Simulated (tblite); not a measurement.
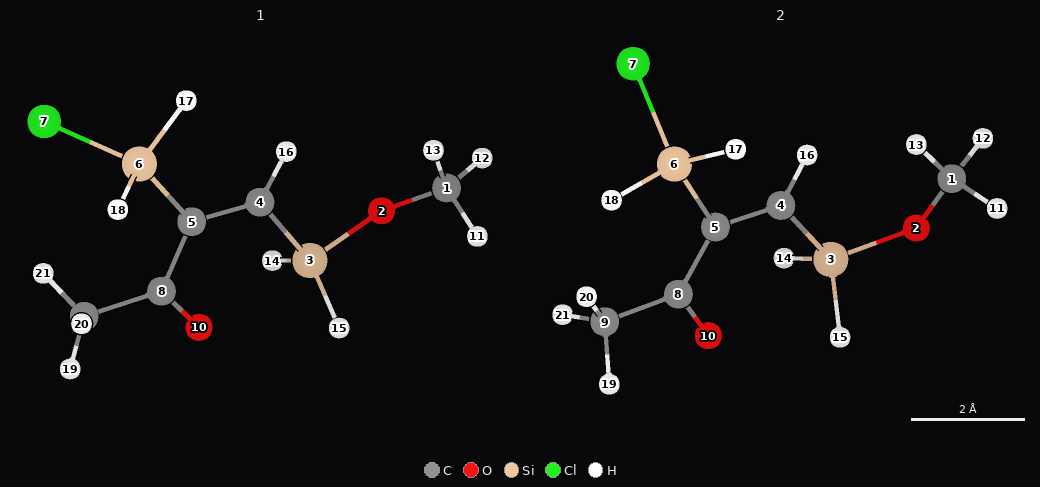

Two geometries of C5H11ClO2Si2, drawn at one scale. One is the start of a relaxation, the other its converged end. A ball-and-stick model, seen at a tilt.

Level of theory: GFN2-xTB geometry optimisation, gas phase (tblite 0.8.0). 

> Which geometry has the lower energy?

Structure 1 is the relaxed one. After 185 geometry steps the energy has fallen by 89.4 kJ/mol. Cl7 moves most after the best rigid fit: 1.60 Å. Largest moves by element: Cl 1.60 Å, H 1.12 Å, O 0.41 Å, C 0.36 Å, Si 0.29 Å. Near-neighbour distances that change, for instance: Si3–O10 2.600 → 2.336 Å, Si6–Cl7 2.101 → 2.023 Å, Si3–C4 1.826 → 1.898 Å, C8–O10 1.278 → 1.220 Å. Bond angles that change, for instance: O2–Si3–H14 107.3° → 93.6°, H14–Si3–H15 111.0° → 124.2°, C1–O2–Si3 118.8° → 130.2°. Among other motions, groups turn about O2–Si3 by about 50°, C8–C9 by about 45°, C5–Si6 by about 45°. The run took 3.9 s on 1 thread of Arm Neoverse N1, with other jobs on the host.
